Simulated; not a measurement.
# Run report: GaSb, single-point calculation

- system: GaSb (slab, 2 atoms in the cell)
- method: density functional or hybrid calculation with the settings of its input, plane waves

The run did not end well. The geometry comes from this level: r2SCAN. It belongs to a series of runs on one base structure; here: hamiltonian.xc.exx = 1.0 None. Figures and captions count atoms from 1; the log counts them from 0 in places.

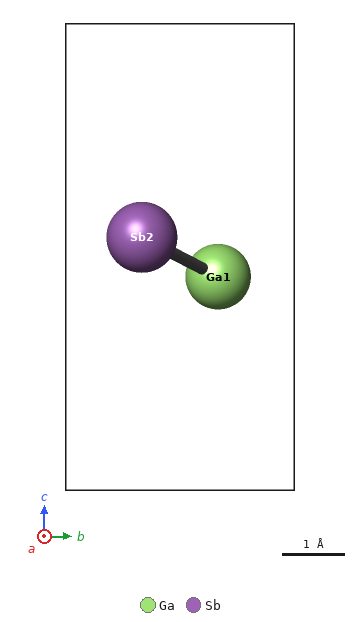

Figure 1. The input geometry (ball-and-stick view of the cell of the calculation, with the vacuum cut short, along the a axis; atoms are numbered from 1 in the order of the input).

### What the run reported

```tsv
quantity	value
outcome	stopped at the time limit
hardware	4 threads of Arm Neoverse N1, 60 GiB of memory available, shared host
wall time	2.6 min (CPU time 10 min)
peak memory	2.5 GiB
```

### Diagnosis

Settings chosen away from the usual ones: hamiltonian.xc.exx = 1.0 None. The run was cut off by its time limit, so the output is incomplete. Warnings of the run: the exchange loop's threshold is looser than advised for the stress; the SCF threshold is looser than advised for the printed stress.

### Input file
```yaml
crystal:
  lattice:
    - [4.3260953433, 0.0, 0.0]
    - [-2.1630476717, 3.7465084664, 0.0]
    - [0.0, 0.0, 24.6]
  atoms:
    - { symbol: Ga, position: [0.3333333333, 0.6666666667, 0.3202174104] }
    - { symbol: Sb, position: [0.6666666667, 0.3333333333, 0.3464492562] }
  periodic: [true, true, false]
kpoints:
  mp_grid: { grid: [6, 6, 1] }
hamiltonian:
  xc: { exchange: pbe, correlation: pbe, exx: { coeff: 1.0 } }
scf:
  occupations: { method: fixed }
  n_extra_bands: 4
output:
  forces: true
  stress: true
  eigenvalues: true
```

Command:
```bash
dft run input.yaml --threads 4 --pin off --max-ram 4608MiB --backend cpu --events-out ev --progress --plain --runs-dir out
```

### What the program printed
```
Warning: output.stress: scf.convergence.dr2_threshold = 1e-7 eV (the SCF's general default) is looser than the 2e-10 eV advised for a printed stress (1e-10 eV for each atom of the cell: 2). What an SCF threshold leaves in a stress goes as its square root, and in the free energy as the threshold itself, and one threshold admits the most on a small cell: of the crystals measured, under no hybrid functional and no lock of the moments, on runs that ended without the residual-converged pass, on stresses that held no estimate of that error, the worst erred by over 100 MPa in a component at 1e-7 eV an atom and by under 5 at 1e-10. Set scf.convergence.dr2_threshold to 2e-10 eV or tighter. The threshold is an SCF's pass mark: one that does not reach it within its budget of iterations ends unconverged, or closes short of it on a stop that the run arms, and scf.convergence.dr2_threshold's page says what that costs each kind of run
Warning: output.stress: scf.exx.energy_threshold = 1e-6 eV is looser than the 2e-8 eV advised for a stress under a hybrid functional (1e-8 eV for each atom of the cell: 2). Every SCF of the exchange loop can meet its threshold on dr2 while the loop round them stops early: no threshold on dr2 bounds what that leaves in the stress. Set scf.exx.energy_threshold to 2e-8 eV or tighter. The threshold is the loop's pass mark: a loop that does not reach it within its budget of cycles ends unconverged, and scf.exx.energy_threshold's page has the law
scf.n_extra_bands = 4 over 14 filled bands (N_el = 28.0): the run solves 18 bands
Engine: dft, aarch64-unknown-linux-gnu
Pseudopotentials: kind: paw
Pseudopotential: Ga, paw, valence charge 13, recommended cutoff 420 eV (normal), Ga.paw
Pseudopotential: Sb, paw, valence charge 15, recommended cutoff 420 eV (normal), Sb.paw
Functional definition: unnamed
  parameter a_1 = 1
  exchange = (1 - a_1)*pbe_x + a_1*exact_x
  correlation = pbe_c
davidson cushion auto → on  (no smearing: the cushion is to keep the highest requested band from converging to the state above it; pin scf.eigensolver.cushion to override)
Crystal: 2 atoms, lattice volume = 398.711 Å³
Basis set: ecut = 420 eV, 7781 PW (Γ), exchange–correlation on 60×60×360 points (8 copies of the dense FFT grid, shifted against one another)
Bands: 18, of which v1, the nominal top of the filled ones, is band 14 counted from 1 (13 counted from 0)
Symmetry: 6 space group operations
Space group: P3m1 (ITA 156), of the structure as read, at distance tolerance 7.4e-5 Å
k-points: 7 of 36 (time reversal used)
Non-local potential: Ga, projectors of the file, l = 0: 2, l = 1: 2, l = 2: 3, l = 3: 1
Non-local potential: Sb, projectors of the file, l = 0: 2, l = 1: 2, l = 2: 2, l = 3: 2
PAW form: soft (Blöchl's): semilocal exchange-correlation on the pseudo side does not see the compensation charge
PAW frozen core: Ga, regenerated for the run's functional, and the local potential with it (the file was generated under x = pbe(κ = 0.804, μ = 0.2195149727645171), c = pbe(β = 0.06672455060314922))
PAW frozen core: Sb, regenerated for the run's functional, and the local potential with it (the file was generated under x = pbe(κ = 0.804, μ = 0.2195149727645171), c = pbe(β = 0.06672455060314922))
PAW one-centre angular grid: Ga, 590 points (default); XC on 64 Gauss nodes
PAW one-centre angular grid: Sb, 590 points (default); XC on 64 Gauss nodes
Initial density: superposition of atomic densities (neutral atoms: chi_scale 0, normalization atom), corrected by the library's trained network
Initial wavefunctions: pseudopotential atomic-orbital guess
Functional: x = pbe(κ = 0.804, μ = 0.2195149727645171), c = pbe(β = 0.06672455060314922), warm-up for x = 0 pbe(κ = 0.804, μ = 0.2195149727645171) + 1 exact, c = pbe(β = 0.06672455060314922)
SCF iter   1: F=—  HF=-10267.041000 eV  |F-HF|=—  |Δ(HF+E_count)|=         —  Δρ=1.01e-3  dr2=1.34e-2  ethr=1.77e-3  ⟨swp⟩=14.7  Hψ=642  notcnv=0
preconditioner: auto → none  [insulator: Δε(μ)=0.937 eV  Ē_g=13.810 eV  n_scr=30 (ndim 8)  ℏωp=7.9 eV  f_vac=0.795]
SCF iter   2: F=—  HF=-10267.045921 eV  |F-HF|=—  |Δ(HF+E_count)|=   4.92e-3  Δρ=8.75e-4  dr2=2.31e-2  ethr=4.80e-5  ⟨swp⟩=5.7  Hψ=444  notcnv=0  defer=8
SCF iter   3: F=—  HF=-10267.042491 eV  |F-HF|=—  |Δ(HF+E_count)|=   3.43e-3  Δρ=2.89e-4  dr2=1.36e-3  ethr=4.80e-5  ⟨swp⟩=5.0  Hψ=356  notcnv=0  defer=4
iter 4 solved again at ethr=2.40e-7 eV; its pass at ethr=4.87e-6 eV (dr2=6.73e-5 eV) is discarded
SCF iter   4: F=-10267.043208 eV  HF=-10267.043101 eV  |F-HF|=1.07e-4  |Δ(HF+E_count)|=   6.10e-4  Δρ=1.09e-4  dr2=6.86e-5  ethr=2.40e-7  ⟨swp⟩=4.3  Hψ=703  notcnv=0  defer=9
SCF 1 stopped early in 4 iterations: F = -10267.043208 eV  dr2 = 6.86e-5
  greatest PAW one-centre occupation: 0.995 electrons in one spin orbital (limit 2), on the Sb atom at site 1 (counted from 0), in its partial waves of l = 2
Initial density: handed on by an earlier stage of this run
Initial wavefunctions: those handed on with the density
Functional: x = 0 pbe(κ = 0.804, μ = 0.2195149727645171) + 1 exact, c = pbe(β = 0.06672455060314922)
Exchange kernel: α = 1.0000, full range, Wigner–Seitz truncation, v(0) = 20344.3878 eV·Å³, q-mesh 6×6×1, nearest image of the exchange supercell L = 24.60 Å, pair-density grid 24×24×125, without the augmentation charges, whose exchange is taken in its separable form by FFT convolution over the k-point mesh (sized by the pseudopotential files, 27×27×180 at the most)
Frozen-core exchange: fock
SCF iter   1: F=—  HF=-10283.557656 eV  |F-HF|=—  |Δ(HF+E_count)|=         —  Δρ=1.06e-2  dr2=2.13e-1  ethr=2.45e-6  ⟨swp⟩=19.6  Hψ=936  notcnv=8
preconditioner: auto → none  [insulator: Δε(μ)=5.695 eV  Ē_g=11.973 eV  n_scr=30 (ndim 8)  ℏωp=4.6 eV  f_vac=0.795]
SCF iter   2: F=—  HF=-10283.428230 eV  |F-HF|=—  |Δ(HF+E_count)|=   1.29e-1  Δρ=2.97e-3  dr2=1.60e-1  ethr=2.45e-6  ⟨swp⟩=7.4  Hψ=648  notcnv=0  defer=6
SCF iter   3: F=—  HF=-10283.865399 eV  |F-HF|=—  |Δ(HF+E_count)|=   4.37e-1  Δρ=5.02e-3  dr2=1.01e-1  ethr=2.45e-6  ⟨swp⟩=7.3  Hψ=669  notcnv=0  defer=7
SCF iter   4: F=—  HF=-10283.935986 eV  |F-HF|=—  |Δ(HF+E_count)|=   7.06e-2  Δρ=2.96e-3  dr2=4.45e-2  ethr=2.45e-6  ⟨swp⟩=6.1  Hψ=551  notcnv=0  defer=4
SCF iter   5: F=—  HF=-10283.940320 eV  |F-HF|=—  |Δ(HF+E_count)|=   4.33e-3  Δρ=7.22e-4  dr2=2.59e-2  ethr=2.45e-6  ⟨swp⟩=7.0  Hψ=619  notcnv=0  defer=15
SCF iter   6: F=—  HF=-10283.939960 eV  |F-HF|=—  |Δ(HF+E_count)|=   3.60e-4  Δρ=4.18e-4  dr2=4.89e-3  ethr=2.45e-6  ⟨swp⟩=5.9  Hψ=523  notcnv=0  defer=1
SCF iter   7: F=-10283.939089 eV  HF=-10283.939328 eV  |F-HF|=2.39e-4  |Δ(HF+E_count)|=   6.32e-4  Δρ=1.63e-4  dr2=3.26e-4  ethr=2.45e-6  ⟨swp⟩=5.7  Hψ=538  notcnv=0  defer=3
SCF 2 stopped early in 7 iterations: F = -10283.939089 eV  dr2 = 3.26e-4
  Residual-converged pass: ⟨swp⟩=5.0  Hψ=427  notcnv=0  max |occ|·‖R‖ = 6.0e-6 eV (tolerance 6.7e-6 eV)  dr2=3.26e-4  dr2_onsite=5.73e-5  max |Δocc| = 0.0e0
  greatest PAW one-centre occupation: 0.996 electrons in one spin orbital (limit 2), on the Sb atom at site 1 (counted from 0), in its partial waves of l = 2
hybrid outer 1: dexx = +9.068e-1 eV, tail = 1.16e-2 eV
Exchange kernel: α = 1.0000, full range, Wigner–Seitz truncation, v(0) = 20344.3878 eV·Å³, q-mesh 6×6×1, nearest image of the exchange supercell L = 24.60 Å, pair-density grid 24×24×125, without the augmentation charges, whose exchange is taken in its separable form by FFT convolution over the k-point mesh (sized by the pseudopotential files, 27×27×180 at the most)
Frozen-core exchange: fock
SCF iter   1: F=—  HF=-10283.925478 eV  |F-HF|=—  |Δ(HF+E_count)|=         —  Δρ=1.40e-4  dr2=2.74e-4  ethr=2.07e-4  ⟨swp⟩=3.0  Hψ=311  notcnv=0
preconditioner: auto → none  [insulator: Δε(μ)=6.569 eV  Ē_g=12.094 eV  n_scr=30 (ndim 8)  ℏωp=4.6 eV  f_vac=0.795]
SCF iter   2: F=—  HF=-10283.926275 eV  |F-HF|=—  |Δ(HF+E_count)|=   7.97e-4  Δρ=1.51e-4  dr2=1.51e-4  ethr=4.19e-7  ⟨swp⟩=5.6  Hψ=538  notcnv=0  defer=1
SCF iter   3: F=—  HF=-10283.926357 eV  |F-HF|=—  |Δ(HF+E_count)|=   8.21e-5  Δρ=6.37e-5  dr2=3.49e-5  ethr=3.39e-7  ⟨swp⟩=5.0  Hψ=401  notcnv=0  defer=1
SCF iter   4: F=—  HF=-10283.926364 eV  |F-HF|=—  |Δ(HF+E_count)|=   6.27e-6  Δρ=3.05e-5  dr2=3.39e-5  ethr=8.44e-8  ⟨swp⟩=5.9  Hψ=443  notcnv=0  defer=2
SCF iter   5: F=-10283.926358 eV  HF=-10283.926359 eV  |F-HF|=8.64e-7  |Δ(HF+E_count)|=   4.30e-6  Δρ=9.58e-6  dr2=8.63e-7  ethr=8.44e-8  ⟨swp⟩=5.0  Hψ=363  notcnv=0  defer=2
SCF 3 stopped early in 5 iterations: F = -10283.926358 eV  dr2 = 8.63e-7
  Residual-converged pass: ⟨swp⟩=4.0  Hψ=422  notcnv=0  max |occ|·‖R‖ = 6.4e-6 eV (tolerance 6.7e-6 eV)  dr2=8.27e-7  dr2_onsite=3.67e-7  max |Δocc| = 0.0e0
hybrid outer 2: dexx = +1.068e-3 eV, tail = 8.39e-5 eV, Δε = 2.51e-2 eV (about 3.02e-3 eV left of the loop's levels), ΔF = 1.79e-1 eV/Å (tail 8.30e-2)
Step cancelled. What follows is not a result of the run: it is the report of the last solve that finished, which stopped early after 5 SCF iterations.
Free energy (F): -10283.926358 eV
Frozen-core exchange: fock
Harris-Foulkes:  -10283.926359 eV  (|F-HF|=8.64e-7)
Internal energy: -10283.926358 eV  (E = F + TS)
E sigma→0 (E₀):  -10283.926358 eV
Fermi energy:    -7.931328 eV
--- Per-component energies (eV) ---
  E_band       = -895.397410
  E_kinetic    = 317.354500
  E_local      = -27638.485183  (includes V_loc(G=0)·N_el)
  E_nonlocal   = 791.596551
  E_hartree    = 13510.065010
  E_xc         = -18.074481
  E_vxc        = -16.253055  (∫ρ·V_xc dr)
  E_exx        = -402.890477  (= α·E_x^exact, valence–valence)
  E_paw        = -6375.871701  (= ΣΔE_a)
  E_vpaw       = -563.991167  (= ΣTr[D̂ρ^β])
  E_aug_tail   = -0.000124  (compensation charges beyond the density's cutoff)
  E_ewald      = 9532.296213
  E_core_change = 0.088038  (= ΣΔE_core)
  E_smearing   = -0.000000  (= −TS)
  E_closure    = -0.004703  (closes the sum)
  Σ components = -10283.926358   (vs F -10283.926358, Δ=0.00e0)
The forces on the atoms of this solve lack the exact exchange's share and are left out.
--- Band table (eV; the first three rows and the last of 7) ---
  k-point 0: bands = ["-44.9254", "-44.9254", "-44.8374", "-44.8374", "-44.8309", "-33.9625", "-33.9081", "-33.9081", "-33.7757", "-33.7757", "-22.1511", "-11.1594", "-8.1909", "-8.1909", "-0.8390", "-0.4212"]
  k-point 1: bands = ["-44.9255", "-44.9244", "-44.8377", "-44.8375", "-44.8305", "-33.9590", "-33.9099", "-33.9085", "-33.7768", "-33.7720", "-21.7804", "-11.4671", "-9.9009", "-8.7775", "-0.1502", "0.2730"]
  k-point 2: bands = ["-44.9255", "-44.9219", "-44.8382", "-44.8376", "-44.8295", "-33.9518", "-33.9136", "-33.9091", "-33.7790", "-33.7643", "-20.7620", "-14.2948", "-9.6934", "-9.3146", "-0.5916", "0.2389"]
  k-point 6: bands = ["-44.9233", "-44.9221", "-44.8383", "-44.8380", "-44.8289", "-33.9456", "-33.9147", "-33.9114", "-33.7836", "-33.7558", "-19.4078", "-16.0945", "-12.1240", "-7.9313", "-1.2417", "2.0369"]
  the weakly bound empty levels are not read free of the cell's end (exact_exchange)
End of that report.
Error: SIGTERM received: cancelled by the caller after 2 completed hybrid outer cycles
```
